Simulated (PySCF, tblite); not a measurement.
# C6H11B2F: geometry, infrared bands and NMR shifts, part 2 of 2

tblite 0.8.0 and PySCF 2.14.0. Atoms count from 0. Earlier steps stand in the parts before.

### 4 NMR shieldings: PBE0/pcSseg-1

What the job is given:

```
{"job": {"kind": "nmr", "xc": "PBE0", "basis": "pcSseg-1"}, "charge": 0, "multiplicity": 1}
C     -3.856504     0.129583     0.227529
C     -2.662282     1.037567     0.180796
C     -1.437340     0.636784     0.055039
C     -0.210304     0.217468    -0.120663
B      0.459207     0.078775    -1.497558
C      1.957499    -0.397952    -1.618104
C      2.591143    -0.986796    -0.342637
B      2.598113    -0.010153     0.898134
F      2.738306     1.288701     0.702190
H     -4.501691     0.320169    -0.629903
H     -3.550189    -0.913009     0.211196
H     -4.432919     0.317386     1.132823
H     -2.872077     2.097237     0.258266
H      0.371769    -0.006965     0.774582
H     -0.136252     0.362195    -2.466616
H      2.076624    -1.110139    -2.440215
H      2.538093     0.481617    -1.918385
H      3.635283    -1.241689    -0.561208
H      2.103312    -1.933461    -0.101684
H      2.585061    -0.356640     2.024293
```

With the program's defaults for keys left out, this is: GIAO PBE0/pcSseg-1 NMR shielding, non-relativistic, gas phase.

What it wrote:

```text
coarse grid: 16600 points
cycle   1  E = -384.1585962791  dE =  9.133e-01  |g| = 5.922e-01  |ddm| = 4.112e+00
cycle   2  E = -384.1254088622  dE =  3.319e-02  |g| = 7.703e-01  |ddm| = 1.142e+00
cycle   3  E = -384.2353733212  dE = -1.100e-01  |g| = 9.679e-02  |ddm| = 6.628e-01
cycle   4  E = -384.2371134639  dE = -1.740e-03  |g| = 3.396e-02  |ddm| = 1.095e-01
cycle   5  E = -384.2373720549  dE = -2.586e-04  |g| = 1.135e-02  |ddm| = 3.553e-02
cycle   6  E = -384.2374010267  dE = -2.897e-05  |g| = 4.371e-03  |ddm| = 1.291e-02
cycle   7  E = -384.2374053703  dE = -4.344e-06  |g| = 7.150e-04  |ddm| = 4.879e-03
final grid: 160360 points
cycle   8  E = -384.2924588370  dE = -6.184e-05  |g| = 8.364e-03  |ddm| = 5.837e-02
cycle   9  E = -384.2924557031  dE =  3.134e-06  |g| = 9.178e-03  |ddm| = 1.627e-02
cycle  10  E = -384.2924772439  dE = -2.154e-05  |g| = 7.304e-04  |ddm| = 8.593e-03
cycle  11  E = -384.2924773558  dE = -1.118e-07  |g| = 3.237e-04  |ddm| = 1.009e-03
cycle  12  E = -384.2924773811  dE = -2.532e-08  |g| = 1.013e-04  |ddm| = 4.021e-04
cycle  13  E = -384.2924773838  dE = -2.679e-09  |g| = 2.469e-05  |ddm| = 1.123e-04
cycle  14  E = -384.2924773839  dE = -1.455e-10  |g| = 5.805e-06  |ddm| = 3.118e-05
converged SCF energy = -384.2924773839

GIAO shielding tensors (ppm)
atom      isotropic    diamagn.    paramagn.     s11        s22        s33       span
  0 C      170.867     248.217     -77.350    162.977    166.100    183.526     20.549
  1 C      102.665     263.628    -160.963     17.526    127.915    162.554    145.028
  2 C      -49.507     258.892    -308.399    -89.376    -58.582     -0.561     88.815
  3 C       87.948     269.610    -181.662      3.940     96.298    163.605    159.664
  4 B       25.309     191.425    -166.115    -42.042     -1.946    119.916    161.957
  5 C      158.895     252.657     -93.762    136.373    167.474    172.837     36.464
  6 C      164.280     253.409     -89.129    143.766    169.076    179.999     36.233
  7 B       43.786     188.629    -144.844    -23.251     64.408     90.199    113.450
  8 F      185.878     469.904    -284.026     -9.077     56.991    509.720    518.798
  9 H       29.710      27.477       2.233     25.363     27.528     36.240     10.877
 10 H       29.926      30.914      -0.988     26.085     29.165     34.529      8.444
 11 H       29.878      27.431       2.446     25.575     27.534     36.524     10.949
 12 H       26.382      31.819      -5.437     23.433     27.505     28.208      4.775
 13 H       26.400      37.010     -10.610     22.329     25.102     31.769      9.439
 14 H       24.616      31.273      -6.656     19.749     26.517     27.583      7.834
 15 H       29.780      30.145      -0.365     24.564     28.888     35.888     11.324
 16 H       29.975      30.281      -0.306     25.331     29.337     35.259      9.928
 17 H       30.601      27.584       3.017     25.874     29.102     36.828     10.953
 18 H       30.296      32.549      -2.253     27.230     28.410     35.248      8.019
 19 H       25.734      29.522      -3.788     23.414     25.307     28.480      5.066
```

Run time: 87 s. Hardware: 1 thread of Arm Neoverse N1, shared host; peak memory 0.93 GiB.

The references, computed at this level on geometries of the same kind, shield at (ppm): 1H TMS 31.72, 13C TMS 186.9, 19F CFCl3 170.9, 11B BF3·OEt2 100.1. Their shielding less the atom's gives the shift. The references are single molecules in the gas phase, so shifts against H2O, NH3, PH3, H3PO4 or CFCl3 are not on the usual liquid scales and can be off by tens of ppm. Atoms listed in one row are averaged.

| atoms | environment | σ (ppm) | δ (ppm) | δ scaled to CDCl3 |
| --- | --- | --- | --- | --- |
| C2 | central carbon of an allene | -49.5 | 236.4 | 228.8 |
| C3 | terminal carbon of a cumulated C=C=C unit | 87.9 | 99.0 | 94.7 |
| C1 | terminal carbon of a cumulated C=C=C unit | 102.7 | 84.3 | 80.3 |
| C5 | sp3 CH2 bonded to B | 158.9 | 28.0 | 25.4 |
| C6 | sp3 CH2 bonded to B | 164.3 | 22.6 | 20.2 |
| C0 | allylic methyl carbon | 170.9 | 16.1 | 13.8 |
| H14 | hydrogen on a boron bonded to 2 C | 24.62 | 7.10 | – |
| H19 | hydrogen on a boron bonded to C, F | 25.73 | 5.98 | – |
| H12 | hydrogen on a terminal carbon of a cumulated C=C=C unit | 26.38 | 5.34 | 5.14 |
| H13 | hydrogen on a terminal carbon of a cumulated C=C=C unit | 26.40 | 5.32 | 5.12 |
| H9, H10, H11 | hydrogen on an allylic methyl carbon | 29.84 | 1.88 | 1.88 |
| H15, H16 | hydrogen on an sp3 CH2 bonded to B | 29.88 | 1.84 | 1.84 |
| H17, H18 | hydrogen on an sp3 CH2 bonded to B | 30.45 | 1.27 | 1.30 |
| B4 | boron bonded to 2 C, H | 25.3 | 74.8 | – |
| B7 | boron bonded to C, F, H | 43.8 | 56.3 | – |
| F8 | fluorine bonded to B | 185.9 | -14.9 | – |

The scaled column applies a straight-line fit of computed shieldings to shifts measured in CDCl3, and one for carbons that bear F (root-mean-square error 0.16 ppm for H, 1.9 ppm for C).

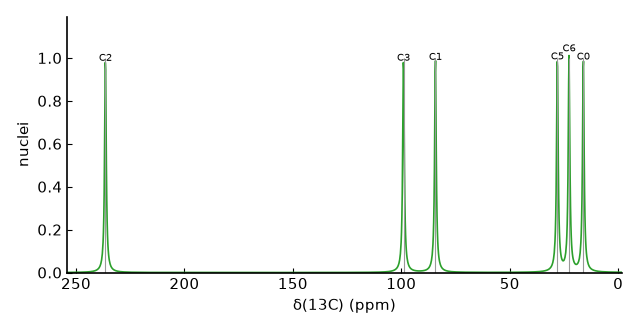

13C lines at the computed shifts, without couplings. Lines are broadened to a width of 0.88 ppm (Lorentzian).

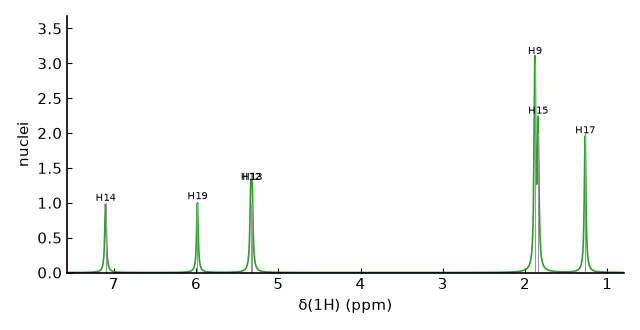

1H lines at the computed shifts, without couplings. Lines are broadened to a width of 0.02 ppm (Lorentzian).

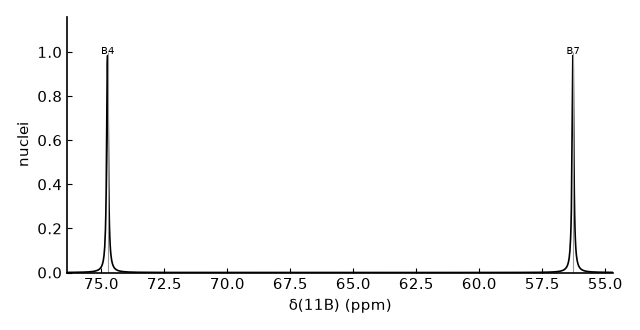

11B lines at the computed shifts, without couplings. Lines are broadened to a width of 0.08 ppm (Lorentzian).

Charges from the same density, by scheme (e):

| atoms | Mulliken | IAO | Hirshfeld | ESP fit |
| --- | --- | --- | --- | --- |
| C0 | -0.22 | -0.41 | -0.11 | -0.22 |
| C1 | -0.30 | -0.20 | -0.06 | -0.04 |
| C2 | 0.04 | 0.11 | 0.04 | -0.14 |
| C3 | -0.42 | -0.32 | -0.13 | -0.13 |
| B4 | 0.42 | 0.15 | 0.15 | 0.26 |
| C5 | -0.46 | -0.39 | -0.14 | -0.06 |
| C6 | -0.45 | -0.43 | -0.15 | -0.22 |
| B7 | 0.49 | 0.40 | 0.22 | 0.44 |
| F8 | -0.29 | -0.30 | -0.12 | -0.26 |

ESP fit charges:

C0 -0.22; C1 -0.04; C2 -0.14; C3 -0.13; B4 0.26; C5 -0.06; C6 -0.22; B7 0.44; F8 -0.26; H9 0.09; H10 0.11; H11 0.08; H12 0.13; H13 0.09; H14 -0.14; H15 0.02; H16 0.03; H17 0.07; H18 0.02; H19 -0.14

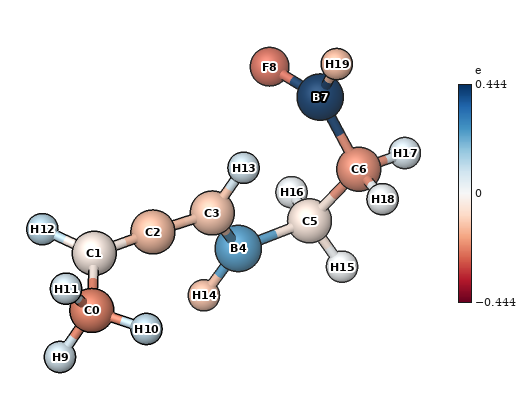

ESP fit charges, as colours on the atoms.

Mayer bond orders: C0–C1 1.06, C1–C2 1.91, C2–C3 1.97, C3–B4 0.99, B4–C5 0.99, C5–C6 1.04, C6–B7 0.98, B7–F8 1.12.

Orbitals, density, ELF and potential are computed afterwards from the orbital file.

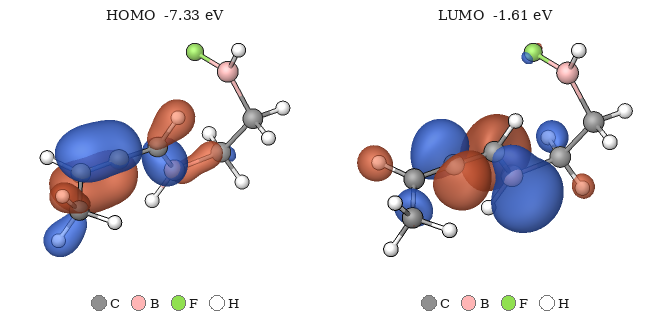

Frontier orbitals at PBE0/pcSseg-1; each surface holds 70 % of the orbital's density, blue and red mark the sign.

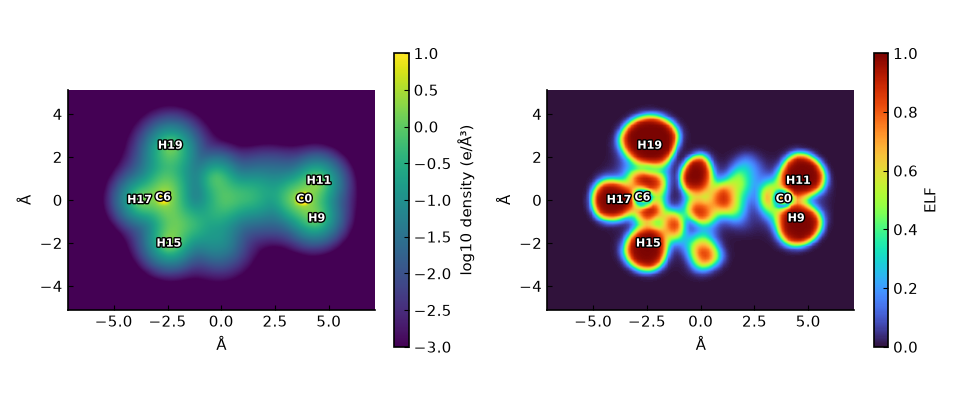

Density (left) and ELF (right) in a plane through or near 7 of the atoms.

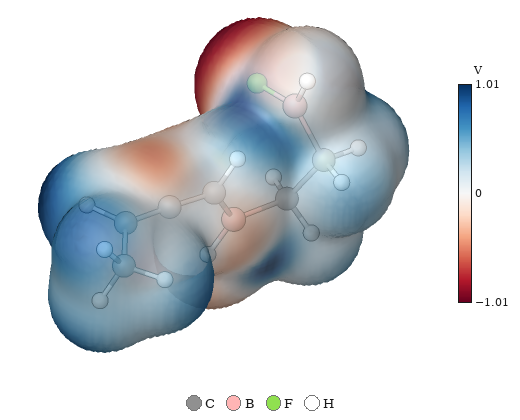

Electrostatic potential on the surface of density 0.002 e/bohr³; red is low, blue high. It runs from -0.90 V near F8 to 1.01 V near B7.

### 5 What came out

The summary covers parts 1 to 2.

| quantity | value |
| --- | --- |
| strongest single infrared mode (GFN2-xTB) | 2049 cm⁻¹, 371 km/mol |
| zero-point energy (GFN2-xTB) | 97.1 kcal/mol |
| 13C shifts against TMS (PBE0/pcSseg-1) | 236.4, 99.0, 84.3, 28.0, 22.6, 16.1 ppm |
| 1H shifts against TMS (PBE0/pcSseg-1, means over atoms taken as alike) | 7.10, 5.98, 5.34, 5.32, 1.88, 1.84, 1.27 ppm |
| 11B shifts against BF3·OEt2 (PBE0/pcSseg-1) | 74.8, 56.3 ppm |
| 19F shifts against CFCl3 (PBE0/pcSseg-1) | -14.9 ppm |
| surface potential, least and greatest | -0.90 V and 1.01 V |

In words: Relaxing lowered the energy by 1.067 eV in 228 steps; the close pair that moved most is B7–F8, from 1.424 to 1.321 Å. All 54 modes are real, so the xTB geometry is a minimum. The strongest single mode, at 2049 cm⁻¹, moves mainly C2. GFN2-xTB is a fitted tight-binding method: band positions and strengths are rough. Its intensities can rank the bands wrongly. The most deshielded carbon is C2 (central carbon of an allene), at 236.4 ppm: the central sp carbon of an allene is among the most deshielded carbons of hydrocarbons. At PBE0/pcSseg-1: The widest tensor belongs to F8: span 519 ppm, with a paramagnetic part of -284 ppm. At PBE0/pcSseg-1, counted by nearest atom on the grid, the HOMO lies on C1, C2 about 31 % each; B4 6 %, the LUMO on B4 35 %; C2 27 %.
